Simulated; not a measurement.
**What other settings do to the phonons of NiS2 monolayer (2H)**

Wanted: the effect of changed and faulty phonon settings on NiS2 monolayer (2H).

Main program and level: unnamed code; DFT PBE, scalar-relativistic, plane waves, PAW; PAW set soft_1.

### Step 1. Starting point

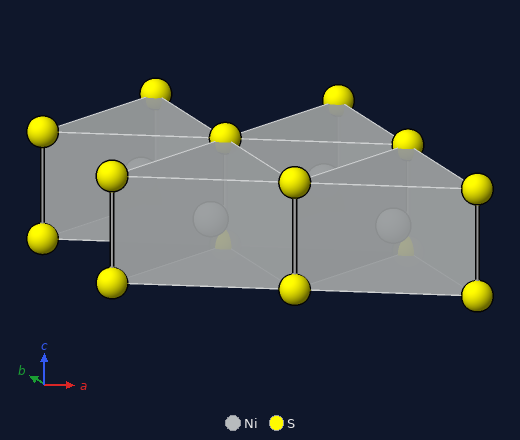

Start, viewed slightly off an axis; nickel light grey, sulfur yellow. 2×2×1 cells are drawn. Some periodic images of atoms are drawn too.

The cell holds 3 atoms: 1 Ni and 2 S. Its edges and angles: a = 3.534 Å, b = 3.534 Å, c = 30.000 Å, α = 90.0°, β = 90.0°, γ = 120.0°. Vacuum lies along c.

### Step 2. Zone-centre response

The cell comes from relaxations at this level that are not shown. The zone centre comes first: it holds the modes that light can see, as far as symmetry allows. No field response is asked, since the mesh shows no gap.

The input, input.yaml:

```yaml
crystal:
  lattice:
    - [3.5343673184, 0.0, 0.0]
    - [-1.7671836592, 3.0608518841, 0.0]
    - [0.0, 0.0, 30.0]
  atoms:
    - { symbol: Ni, position: [0.3333333333, 0.6666666667, 0.3333333333] }
    - { symbol: S, position: [0.6666666667, 0.3333333333, 0.3687150661] }
    - { symbol: S, position: [0.6666666667, 0.3333333333, 0.2979516006] }
  periodic: [true, true, false]
kpoints:
  mp_grid: { grid: [18, 18, 1] }
hamiltonian:
  xc: pbe
  pseudopotentials: { kind: paw, paw: { folder: soft_1 } }
scf:
  occupations: { method: methfessel_paxton, width: 0.2 }
output:
  eigenvalues: true
phonons:
  method: dfpt
```

The run is started by

```bash
$ dft run input.yaml --threads 8 --pin off --max-ram 16384MiB --backend cpu --events-out ev --progress --plain --runs-dir out
```

Numbers of over 12 decimals in the logs are rounded to 6 here.

The log of the run:

```text
Engine: dft, aarch64-unknown-linux-gnu
Pseudopotentials: kind: paw
Pseudopotential: Ni, paw, valence charge 18, recommended cutoff 420 eV (normal), soft_1/Ni.paw
Pseudopotential: S, paw, valence charge 6, recommended cutoff 420 eV (normal), soft_1/S.paw
Functional definition: PBE
  parameter kappa = 0.804
  parameter beta = 0.066725
  exchange = pbe_x(kappa = kappa, mu = beta*pi^2/3)
  correlation = pbe_c(beta = beta)
Crystal: 3 atoms, lattice volume = 324.545 Å³
Basis set: ecut = 420 eV, 6299 PW (Γ), exchange–correlation on 48×48×432 points (8 copies of the dense FFT grid, shifted against one another)
Bands: 19, of which v1, the nominal top of the filled ones, is band 15 counted from 1 (14 counted from 0)
Symmetry: 12 space group operations
k-points: 91 of 324 (irreducible under 2 space group operations, time reversal used)
Non-local potential: Ni, projectors of the file, l = 0: 3, l = 1: 2, l = 2: 3, l = 3: 1
Non-local potential: S, projectors of the file, l = 0: 2, l = 1: 2, l = 2: 1
PAW form: soft (Blöchl's): semilocal exchange-correlation on the pseudo side does not see the compensation charge
PAW one-centre angular grid: Ni, 590 points (default); XC on 64 Gauss nodes
PAW one-centre angular grid: S, 110 points (default); XC on 64 Gauss nodes
Initial density: superposition of atomic densities (neutral atoms: chi_scale 0, normalization atom)
Initial wavefunctions: pseudopotential atomic-orbital guess
Functional: x = pbe(κ = 0.804, μ = 0.219515), c = pbe(β = 0.066725)
SCF iter   1: F=—  HF=-7645.641243 eV  |F-HF|=—  |Δ(HF+E_count)|=         —  Δρ=5.98e-2  dr2=1.13e1  ethr=3.10e-3  ⟨swp⟩=14.4  Hψ=16318  notcnv=0
preconditioner: auto → LDOS  [metal: Δε(μ)=0.042 eV  Ē_g=9.199 eV  σ=0.200 eV  W_gap=0.17  n_scr=16 (ndim 8)  ℏωp=9.7 eV  f_vac=0.798  D(μ)=1.09/eV (n_scr^D=6)  β→1.0]
SCF iter   2: F=—  HF=-7644.167315 eV  |F-HF|=—  |Δ(HF+E_count)|=    1.47e0  S|Δr|=    0.00e0  Δρ=4.59e-2  dr2=5.12e0  ethr=3.10e-3  ⟨swp⟩=4.8  Hψ=5589  notcnv=0  defer=1
SCF iter   3: F=—  HF=-7644.116933 eV  |F-HF|=—  |Δ(HF+E_count)|=   5.04e-2  S|Δr|=    0.00e0  Δρ=1.90e-2  dr2=1.01e0  ethr=3.10e-3  ⟨swp⟩=4.1  Hψ=5174  notcnv=0
SCF iter   4: F=—  HF=-7644.024776 eV  |F-HF|=—  |Δ(HF+E_count)|=   9.22e-2  S|Δr|=    0.00e0  Δρ=5.55e-3  dr2=1.00e-1  ethr=3.10e-3  ⟨swp⟩=2.2  Hψ=2916  notcnv=0
SCF iter   5: F=—  HF=-7644.022359 eV  |F-HF|=—  |Δ(HF+E_count)|=   2.42e-3  S|Δr|=    0.00e0  Δρ=4.15e-4  dr2=6.25e-4  ethr=3.34e-4  ⟨swp⟩=2.7  Hψ=2760  notcnv=0
SCF iter   6: F=—  HF=-7644.023729 eV  |F-HF|=—  |Δ(HF+E_count)|=   1.37e-3  S|Δr|=    0.00e0  Δρ=4.81e-4  dr2=7.08e-4  ethr=2.08e-6  ⟨swp⟩=3.5  Hψ=4444  notcnv=0
SCF iter   7: F=—  HF=-7644.023649 eV  |F-HF|=—  |Δ(HF+E_count)|=   7.93e-5  S|Δr|=    0.00e0  Δρ=1.10e-4  dr2=2.84e-5  ethr=2.08e-6  ⟨swp⟩=1.3  Hψ=1852  notcnv=0
SCF iter   8: F=—  HF=-7644.023673 eV  |F-HF|=—  |Δ(HF+E_count)|=   2.34e-5  S|Δr|=    0.00e0  Δρ=6.32e-5  dr2=9.15e-6  ethr=9.46e-8  ⟨swp⟩=3.6  Hψ=4078  notcnv=0
SCF iter   9: F=—  HF=-7644.023683 eV  |F-HF|=—  |Δ(HF+E_count)|=   9.97e-6  S|Δr|=    0.00e0  Δρ=2.75e-5  dr2=1.70e-6  ethr=3.05e-8  ⟨swp⟩=1.7  Hψ=2074  notcnv=0
SCF iter  10: F=—  HF=-7644.023724 eV  |F-HF|=—  |Δ(HF+E_count)|=   4.09e-5  S|Δr|=    0.00e0  Δρ=1.14e-6  dr2=5.25e-9  ethr=5.68e-9  ⟨swp⟩=3.1  Hψ=3479  notcnv=0
SCF iter  11: F=—  HF=-7644.023724 eV  |F-HF|=—  |Δ(HF+E_count)|=   9.20e-8  S|Δr|=    0.00e0  Δρ=7.64e-7  dr2=1.07e-9  ethr=1.75e-11  ⟨swp⟩=3.5  Hψ=4253  notcnv=0
SCF iter  12: F=—  HF=-7644.023724 eV  |F-HF|=—  |Δ(HF+E_count)|=   5.68e-9  S|Δr|=    0.00e0  Δρ=2.67e-7  dr2=1.59e-10  ethr=3.58e-12  ⟨swp⟩=2.6  Hψ=3024  notcnv=0
SCF iter  13: F=-7644.023724 eV  HF=-7644.023724 eV  |F-HF|=4.18e-11  |Δ(HF+E_count)|=   1.06e-9  S|Δr|=    0.00e0  Δρ=1.92e-8  dr2=2.04e-12  ethr=1.00e-12  ⟨swp⟩=13.3  Hψ=16355  notcnv=0
SCF 1 converged in 13 iterations: F = -7644.023724 eV  dr2 = 2.04e-12
  greatest PAW one-centre occupation: 1.001 electrons in one spin orbital (limit 2), on the Ni atom at site 0 (counted from 0), in its partial waves of l = 1
DFPT response loops at Γ: preconditioner auto → none (partly filled bands, converged f_vac=0.807); β = 0.50; Broyden in place of MSR1
SCF converged after 13 iterations
Stability not checked: this state was not tested for a lower state beside it, because cold or Methfessel-Paxton smearing, or corrected tetrahedra, fill the levels in a way that the test cannot read (fill_not_monotonic; see scf.lower_state_search)
Free energy (F): -7644.023724 eV
Harris-Foulkes:  -7644.023724 eV  (|F-HF|=4.18e-11)
Internal energy: -7644.033162 eV  (E = F + TS)
E sigma→0 (E₀):  -7644.026083 eV
Entropy (-TS):   0.009438 eV (3.146 meV/atom)
Fermi energy:    -3.743582 eV
--- Per-component energies (eV) ---
  E_band       = -829.213623
  E_kinetic    = 550.744993
  E_local      = -53629.237132  (includes V_loc(G=0)·N_el)
  E_nonlocal   = -47.216349
  E_hartree    = 26613.505725
  E_xc         = -289.247104
  E_vxc        = -309.173267  (∫ρ·V_xc dr)
  E_paw        = -2875.528759  (= ΣΔE_a)
  E_vpaw       = -621.344323  (= ΣTr[D̂ρ^β])
  E_aug_tail   = 0.000877  (compensation charges beyond the density's cutoff)
  E_ewald      = 22032.944586
  E_smearing   = 0.009438  (= −TS)
  E_closure    = 0.000000  (closes the sum)
  Σ components = -7644.023724   (vs F -7644.023724, Δ=0.00e0)
--- Band table (eV; the first three rows and the last of 91) ---
  k-point 0: bands = [... 11 lower, -5.5386, -3.7700, -3.7700, -3.6285, -3.6285, -3.5647, -1.6782, -0.3777]
  k-point 1: bands = [... 11 lower, -5.5559, -3.9188, -3.8335, -3.7828, -3.6100, -3.4819, -1.4655, -0.3334]
  k-point 2: bands = [... 11 lower, -5.6106, -4.2387, -4.0878, -4.0068, -3.5588, -3.3484, -0.9826, -0.2020]
  k-point 90: bands = [... 11 lower, -6.2881, -5.9878, -5.7409, -5.0768, -3.6082, -1.9385, 1.1753, 2.1514]
--- Phonons (Γ-DFPT): 4 representative perturbations + reference, on 91 of 324 k-points (Σ response iterations 25) ---
  k mesh reduced under 2 symmetry operations, with k and −k counted as one. Each operation leaves every solved perturbation unchanged. A smaller set is not used because it would not reduce the number of displacements times k-points to solve
  ASR residual: 3.398e-5 → 0.000e0 eV/Å²; symmetrization residual: 4.245e-6 eV/Å²
  ASR residual per site (eV/Å²): 2.05e-5 3.40e-5 3.40e-5
  Γ frequencies (cm⁻¹): 0.00 0.00 0.00 116.25 159.42 159.42 165.83 165.83 433.68
  non-analytic LO–TO correction: not included (Born effective charges unavailable; polar crystals: no LO–TO splitting at Γ)
```

Run time: 1.9 min. Hardware: 8 threads of Arm Neoverse N1, shared host; peak memory 2.1 GiB; 13 min of CPU time.

Reading the cycles: dr2 is the Hartree energy of the density residual (eV), the measure of convergence; HF is the Harris–Foulkes estimate of the energy, which meets the free energy F at convergence.

This run has no spin polarisation, although Ni can carry a moment.

This step gave:

```yaml
gap_on_the_k_mesh: 0 eV
sum_rule_residual_before_enforcement: 3.40e-5 eV/Å²
point_group: -6m2
area_per_atom: 3.606 Å²
highest_optical_mode_at_the_zone_centre_no_lo_to_term: 433.7 cm⁻¹
lowest_optical_zone_centre_mode: 116.2 cm⁻¹
```

Patterns of degenerate modes are one choice out of their space. The modes at Γ (shares of kinetic energy by element, %):

```tsv
mode	frequency (cm⁻¹)	symmetry	Ni %	S %
1	0.0	acoustic	48	52
2	0.0	acoustic	48	52
3	0.0	acoustic	48	52
4	116.2	A2''	52	48
5	159.4	E'	52	48
6	159.4	E'	52	48
7	165.8	E''	0	100
8	165.8	E''	0	100
9	433.7	A1'	0	100
```

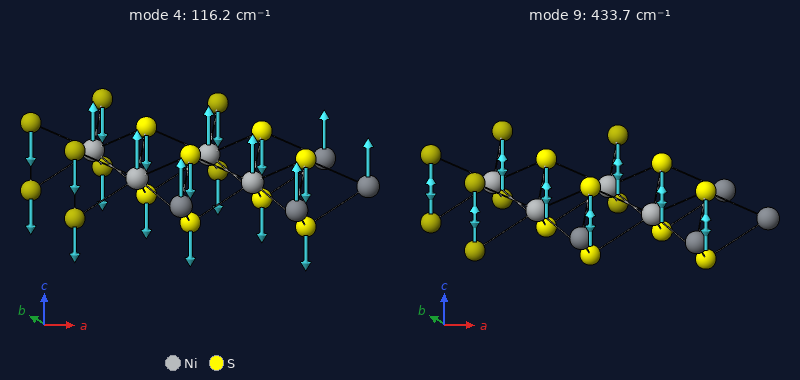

Displacement patterns of modes 4 and 9 at Γ; arrows are exaggerated. 2×2×1 cells are drawn. Some periodic images of atoms are drawn too.

Before it was imposed, the acoustic sum rule was missed by 3.4e-5 eV/Å². Small misses are needed for a sound result but don't prove that mesh and cutoff are converged. The lowest optical mode is real, 116 cm⁻¹.

### Step 3. The dispersion

Stability and thermal properties need the whole zone. Linear response on a 6×6×1 q mesh gives force constants as far as a supercell of that size would.

Changes to input.yaml since step 2:

```diff
@@ -21 +21,10 @@
   method: dfpt
+  qmesh: [6, 6, 1]
+  temperatures: { t_max: 1000, t_step: 50 }
+  qpath:
+    path:
+      - [0.0, 0.0, 0.0]
+      - [0.5, 0.0, 0.0]
+      - [0.33333333, 0.33333333, 0.0]
+      - [0.0, 0.0, 0.0]
+    npoints: 10
```

The log of the run:

```text
[...]
Crystal: 3 atoms, lattice volume = 324.545 Å³
Basis set: ecut = 420 eV, 6299 PW (Γ), exchange–correlation on 48×48×432 points (8 copies of the dense FFT grid, shifted against one another)
Bands: 19, of which v1, the nominal top of the filled ones, is band 15 counted from 1 (14 counted from 0)
Symmetry: 12 space group operations
k-points: 37 of 324 (time reversal used)
[...]
SCF iter   1: F=—  HF=-7645.641878 eV  |F-HF|=—  |Δ(HF+E_count)|=         —  Δρ=5.98e-2  dr2=1.13e1  ethr=3.10e-3  ⟨swp⟩=14.0  Hψ=6522  notcnv=0
[...]
SCF iter  14: F=-7644.023724 eV  HF=-7644.023724 eV  |F-HF|=7.28e-12  |Δ(HF+E_count)|=  1.03e-10  S|Δr|=    0.00e0  Δρ=2.32e-8  dr2=2.22e-12  ethr=1.00e-12  ⟨swp⟩=14.0  Hψ=5955  notcnv=0
SCF 1 converged in 14 iterations: F = -7644.023724 eV  dr2 = 2.22e-12
[...]
phonons: the bands overlap, so this run is a metal and interpolates without the dipole-dipole term. If the crystal is really an insulator or semiconductor, its LO-TO splitting is missing
NSCF: frozen V_eff on 37 k-points
WARN: eigensolver did not converge (k=0): 1 band(s) unlocked after 2 eigensolves, warm-restarted (20 sweeps on the last) at ethr=1.50e-12 eV (storage-precision floor; scheduled 1.00e-12 eV) (lowest unlocked band 18, counted from 0; max residual 8.18e-5 eV among the unlocked bands, 8.18e-5 eV over every band; other slots of this pass that fall short are told together in one closing line; warning suppressed until the next SCF loop or pass starts)
WARN: eigensolver did not converge in 12 slots of this pass, the one above among them; of largest residual over every band (k=30): 1 band(s) unlocked (lowest unlocked band 18, counted from 0; max residual 1.32e-3 eV among the unlocked bands, 1.32e-3 eV over every band); of lowest unlocked band (k=0): band 18
[...]
DFPT response loops at q = (0, 0, 0) (fractional): preconditioner auto → none (partly filled bands, converged f_vac=0.807); β = 0.50; Broyden in place of MSR1
[...]
SCF converged after 14 iterations
[...]
Free energy (F): -7644.023724 eV
[...]
Internal energy: -7644.033162 eV  (E = F + TS)
E sigma→0 (E₀):  -7644.026083 eV
Entropy (-TS):   0.009438 eV (3.146 meV/atom)
Fermi energy:    -3.743582 eV
[...]
--- Band table (eV; the first three rows and the last of 37) ---
  k-point 0: bands = [... 11 lower, -5.5386, -3.7700, -3.7700, -3.6285, -3.6285, -3.5647, -1.6782, -0.3777]
  k-point 1: bands = [... 11 lower, -5.5559, -3.9188, -3.8335, -3.7828, -3.6100, -3.4819, -1.4655, -0.3334]
  k-point 2: bands = [... 11 lower, -5.6106, -4.2387, -4.0878, -4.0068, -3.5588, -3.3484, -0.9826, -0.2020]
  k-point 36: bands = [... 11 lower, -6.2713, -6.2533, -6.0297, -5.1050, -3.7298, -1.7441, 1.5870, 2.1084]
--- Phonons (Γ-DFPT): 4 representative perturbations + reference (Σ response iterations 20) ---
  ASR residual: 2.888e-5 → 0.000e0 eV/Å²; symmetrization residual: 2.913e-6 eV/Å²
  ASR residual per site (eV/Å²): 2.89e-5 1.91e-5 1.91e-5
  Γ frequencies (cm⁻¹): 0.00 0.00 0.00 116.25 159.42 159.42 165.83 165.83 433.68
--- Phonons (arbitrary-q DFPT): 7 irreducible q on the 6×6×1 mesh ---
  q = [0.0000, 0.0000, 0.0000] (star 1, of the zone-centre solve; hermiticity 5.08e-7, symmetrization 3.80e-12): -0.00 0.00 0.00 116.25 159.42 159.42 165.83 165.83 433.68
  q = [0.0000, 0.1667, 0.0000] (star 6, 6 solved perturbations on 171 of 324 k-point pairs; hermiticity 6.09e-7, symmetrization 8.25e-9): 23.05 49.83 83.85 133.40 158.62 196.13 201.15 224.51 433.02
[...]
q = [0.1667, 0.1667, 0.0000] (star 6, 4 solved perturbations in 990 linear systems a pass and spin channel, the states on 324 of 324 k-point pairs; hermiticity 4.61e-7, symmetrization 4.28e-10): 57.25 84.66 96.81 150.70 171.80 207.05 233.27 253.04 424.28
[...]
sum rule: each row above includes the acoustic sum rule's correction from the zone centre's row sums; it moved no ω² by more than (0.40 cm⁻¹)²
  mesh force constants: q→R imaginary residual 1.56e-18; ASR residual 2.888e-5 → 0.000e0 eV/Å²; symmetrization residual 5.329e-15 eV/Å²
  interpolated dispersion: 31 rows × 9 modes
  density of states and harmonic sums: on the 24×24×1 q-mesh, interpolated from the force constants of a 6×6×1 supercell (no non-analytic term)
  largest difference from the sums on the solved wave vectors: F 2.81e-2 eV, S 3.48e-5 and C_V 6.73e-6 eV/K
  zero-point energy: 0.104646 eV/cell   skipped modes (ω ≤ 0): 3   left out of the sums: 5.79e-4 of the cell's modes: C_V's classical limit lies that fraction below 3 k_B per atom; for a crystal, a wire or a layer, F and S can be off by more, and a phonons.interpolated_qmesh denser along its periods is the remedy for the sampling
```

Run time: 30 min. Hardware: 8 threads; peak memory 4.8 GiB.

This step gave:

- sum-rule residual before enforcement: 2.89e-5 eV/Å²
- lowest frequency on the path: 0 cm⁻¹
- highest frequency on the path or at a solved wavevector: 433.9 cm⁻¹
- mean frequency: 187.6 cm⁻¹
- lowest mode on the q mesh (acoustic modes at Γ apart): 23.05 cm⁻¹
- zero-point energy per atom: 34.88 meV
- heat capacity at 300 K: 22.95 J/(mol atoms K)
- vibrational entropy at 300 K: 33.01 J/(mol atoms K)
- edges of the widest gap between branches, on path and mesh: 269.4, 405.3 cm⁻¹

Frequencies (cm⁻¹) solved at each irreducible wavevector; negative means imaginary. Frequencies by wavevector, by row:

```tsv
q in reciprocal lattice units	star	mode 1	mode 2	mode 3	mode 4	mode 5	mode 6	mode 7	mode 8	mode 9
0 0 0	1	0	0	0	116.2	159.4	159.4	165.8	165.8	433.7
0 0.1667 0	6	23.1	49.8	83.8	133.4	158.6	196.1	201.2	224.5	433
0 0.3333 0	6	74.2	74.5	114.5	159.3	176.6	210.4	230.3	267.1	428.3
0 -0.5 0	3	75.6	110	119.9	163.3	165.2	227.7	238.4	268.3	425.9
0.1667 0.1667 0	6	57.2	84.7	96.8	150.7	171.8	207.1	233.3	253	424.3
0.1667 0.3333 0	12	82.6	100.6	107.1	162	171.4	219.3	235	268.4	416.6
0.3333 0.3333 0	2	65.3	112.4	117.8	154.4	184.7	207.1	230.4	266	405.3
```

Symmetry leaves 7 wavevectors to solve. The lowest mode among them, the acoustic zeros apart, lies at q = (0, 0.167, 0) and is real, 23.1 cm⁻¹.

### Step 4. Test: three SCF iterations

The change under test: three SCF iterations. The ground state may not be reached. Against the base run the input also has no q mesh.

input.yaml, the sections that differ from step 3:

```yaml
scf:
  occupations: { method: methfessel_paxton, width: 0.2 }
  max_iter: 3
phonons:
  method: dfpt
# crystal, kpoints, hamiltonian, output: as in step 3
```

The log of the run:

```text
Engine: dft, aarch64-unknown-linux-gnu
Pseudopotentials: kind: paw
Pseudopotential: Ni, paw, valence charge 18, recommended cutoff 420 eV (normal), soft_1/Ni.paw
Pseudopotential: S, paw, valence charge 6, recommended cutoff 420 eV (normal), soft_1/S.paw
Functional definition: PBE
  parameter kappa = 0.804
  parameter beta = 0.066725
  exchange = pbe_x(kappa = kappa, mu = beta*pi^2/3)
  correlation = pbe_c(beta = beta)
Crystal: 3 atoms, lattice volume = 324.545 Å³
Basis set: ecut = 420 eV, 6299 PW (Γ), exchange–correlation on 48×48×432 points (8 copies of the dense FFT grid, shifted against one another)
Bands: 19, of which v1, the nominal top of the filled ones, is band 15 counted from 1 (14 counted from 0)
Symmetry: 12 space group operations
k-points: 91 of 324 (irreducible under 2 space group operations, time reversal used)
Non-local potential: Ni, projectors of the file, l = 0: 3, l = 1: 2, l = 2: 3, l = 3: 1
Non-local potential: S, projectors of the file, l = 0: 2, l = 1: 2, l = 2: 1
PAW form: soft (Blöchl's): semilocal exchange-correlation on the pseudo side does not see the compensation charge
PAW one-centre angular grid: Ni, 590 points (default); XC on 64 Gauss nodes
PAW one-centre angular grid: S, 110 points (default); XC on 64 Gauss nodes
Initial density: superposition of atomic densities (neutral atoms: chi_scale 0, normalization atom)
Initial wavefunctions: pseudopotential atomic-orbital guess
Functional: x = pbe(κ = 0.804, μ = 0.219515), c = pbe(β = 0.066725)
SCF iter   1: F=—  HF=-7645.641991 eV  |F-HF|=—  |Δ(HF+E_count)|=         —  Δρ=5.96e-2  dr2=1.13e1  ethr=3.10e-3  ⟨swp⟩=12.3  Hψ=33578  notcnv=0
preconditioner: auto → LDOS  [metal: Δε(μ)=0.042 eV  Ē_g=9.200 eV  σ=0.200 eV  W_gap=0.17  n_scr=16 (ndim 8)  ℏωp=9.7 eV  f_vac=0.798  D(μ)=1.09/eV (n_scr^D=6)  β→1.0]
SCF iter   2: F=—  HF=-7644.179092 eV  |F-HF|=—  |Δ(HF+E_count)|=    1.46e0  S|Δr|=    0.00e0  Δρ=4.56e-2  dr2=5.23e0  ethr=3.10e-3  ⟨swp⟩=11.5  Hψ=23673  notcnv=0
SCF iter   3: F=—  HF=-7644.114689 eV  |F-HF|=—  |Δ(HF+E_count)|=   6.44e-2  S|Δr|=    0.00e0  Δρ=1.85e-2  dr2=1.00e0  ethr=3.10e-3  ⟨swp⟩=10.8  Hψ=21113  notcnv=0
Error: did not converge after 3 iterations: dr2 = 1.00e0 (threshold 1.00e-11), under the density mixer `msr1`, which `scf.mixing.algorithm: auto` chose by the deck's other keys (type `scf.mixing.algorithm: msr1` to keep it); raise `scf.max_iter`, which need not help a stalled SCF, or adjust the mixing (`scf.mixing`) or, under a smearing, its width (`scf.occupations.width`, in either direction: another width is another result); this SCF holds its density and magnetisation to the symmetry operations that it keeps, and cannot end on a state that breaks one of them: if the state sought breaks one, re-run with `crystal.symmetry.detect: [rest of the remark cut]
```

Run time: 19 s. Hardware: 8 threads; peak memory 0.92 GiB.

No converged result was reached; the numbers in the log don't describe the system.

The fault put into the input: too few SCF iterations.

(Continued in part 2 of 2.)

[Logs are printed without paths, hosts, clocks, repeated set-up lines and the standing remarks that a program may print on its own settings, such as how far it seeks lower states.]

[Hosts, paths, dates, database ids (printed as entryN), source tags and the programs' standing remarks are cut or masked in the printed files.]
